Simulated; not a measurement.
The compound is RhS2 (1T sheet).

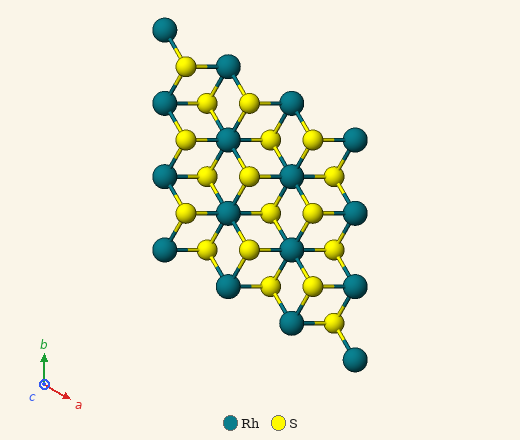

The structure (rhodium blue, sulfur yellow). 3×3×1 cells are drawn. Some periodic images of atoms are drawn too.

The cell holds 3 atoms: 1 Rh and 2 S. Cell: a = 3.456 Å, b = 3.456 Å, c = 29.617 Å, α = 90.0°, β = 90.0°, γ = 120.0°. Vacuum lies along c.

```
Rh S
1.0
     0.00000    2.44377    2.44377
     2.44377   -2.44377    0.00000
    17.09949   17.09949  -17.09949
Rh S
1 2
Cartesian
  5.4584 5.4584 -5.4584
  7.7803 5.3366 -5.3366
  5.5803 5.5803 -3.1365
```

The structure was relaxed with LDA. The structure was generated from a model, not taken from a measurement. The runs that relaxed it are not among those shown. The program's search for lower electronic states was switched off, so nothing shows that the state found is the lowest. PAW set soft_2, made with PBE.

A constrained-RPA run (non-magnetic LDA; Rh d + anion p, bands v9 to c2, 6×6×1 mesh, medium accuracy) builds 11 functions on bands 9.6 eV wide, with 17.0 electrons in the window. The bare on-site interaction is 16.4 eV and the bare J 0.61 eV.

What U and J survive the screening?

On the Rh d shell, U = 7.33 eV (45 % of the bare value), U′ = 6.37 eV, J = 0.47 eV.

The parent state is non-magnetic and the interaction static (zero frequency); U depends on the window and the orbitals, so it belongs to this model alone. A window that holds the anion p bands defines a model with explicit ligands; its U belongs to that model and is not the U of DFT+U.

Run time: 4.1 min on 8 threads of Arm Neoverse V2, shared host (SCF and constrained RPA, LDA, RhS2, 3 atoms, k-mesh 12×12×1, cutoff 420 eV, screening k-mesh 6×6×1).

[Paths, hosts, dates, memory and timing lines, banners, echoed tables and standing remarks are left out of the program output.]

[Logs are printed without paths, hosts, clocks, repeated set-up lines and the standing remarks that a program may print on its own settings, such as how far it seeks lower states.]

[Runs of the session that timed out or met a known fault of the program may be left out.]

[Hosts, paths, dates, database ids (printed as entryN), source tags and the programs' standing remarks are cut or masked in the printed files.]
